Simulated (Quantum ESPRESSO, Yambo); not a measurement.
PtSeS (1T monolayer (Janus)), treated twice.

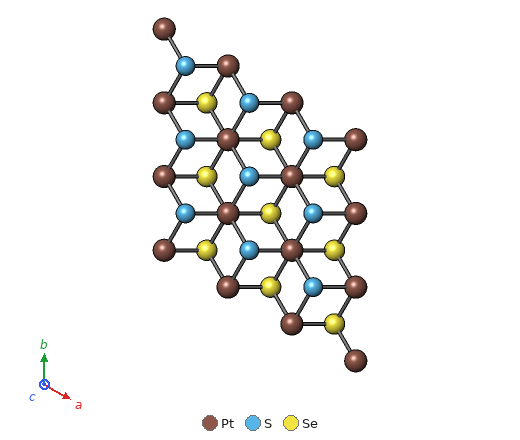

The structure (platinum brown, sulfur blue, selenium yellow). 3×3×1 cells are drawn. Some periodic images of atoms are drawn too.

The cell holds 3 atoms: 1 Pt, 1 S and 1 Se. Cell: a = 3.660 Å, b = 3.660 Å, c = 15.000 Å, α = 90.0°, β = 90.0°, γ = 120.0°. Vacuum lies along c.

```xyz
3
Lattice="3.6600 0.0000 0.0000 -1.8300 3.1696 0.0000 0.0000 0.0000 15.0000" Properties=species:S:1:pos:R:3
Pt    0.0000    0.0000    7.5436
S     0.0000    2.1131    8.7478
Se    1.8300    1.0565    6.2086
```

The structure was relaxed with PBE. The runs that relaxed it are not among those shown. Spin-orbit coupling is left out unless a run names it.

The first (Yambo, G0W0 on PBE, norm-conserving files, 6×6×1 mesh, 73 bands, screening to 74.8 eV, Godby-Needs plasmon pole) moved the gap on the mesh from 1.68 eV to 2.87 eV.

Question: What gap does the second give (Yambo, evGW0 on PBE, norm-conserving files, 6×6×1 mesh, 73 bands, screening to 74.8 eV, Godby-Needs plasmon pole, carried to self-consistency)?

3.12 eV, that is +0.25 eV from the first. Updating the levels in G widens the gap a little.

A denser mesh or path gives a starting gap of 1.50 eV: the GW mesh misses a band edge, so its gaps are not the fundamental one.

The runs have no spin polarisation. For a closed low-spin shell that is the natural state; where a d or f shell is open it is a constraint, and the gap is then not the crystal's own.

Wall times in the study that this comes from, which may hold more runs than are used here (PBE, PtSeS, 3 atoms, cutoff 104 Ry), all on 4 MPI ranks of Arm Neoverse V1, shared host:

| program | run | k-mesh | bands | wall time |
| --- | --- | --- | --- | --- |
| Quantum ESPRESSO's pw.x | SCF | 9×9×1 | – | 45 s |
| Quantum ESPRESSO's pw.x | states at fixed density | 6×6×1 | 73 | 29 s |

Each time is that of one step. Some steps read the files of earlier runs, which need not all be listed here.

[Paths, hosts, dates, memory and timing lines, banners, echoed tables and standing remarks are left out of the program output.]

[Logs are printed without paths, hosts, clocks, repeated set-up lines and the standing remarks that a program may print on its own settings, such as how far it seeks lower states.]

[Runs of the session that timed out or met a known fault of the program may be left out.]

[Hosts, paths, dates, database ids (printed as entryN), source tags and the programs' standing remarks are cut or masked in the printed files.]

[This study's Quantum ESPRESSO runs used version 7.5.]
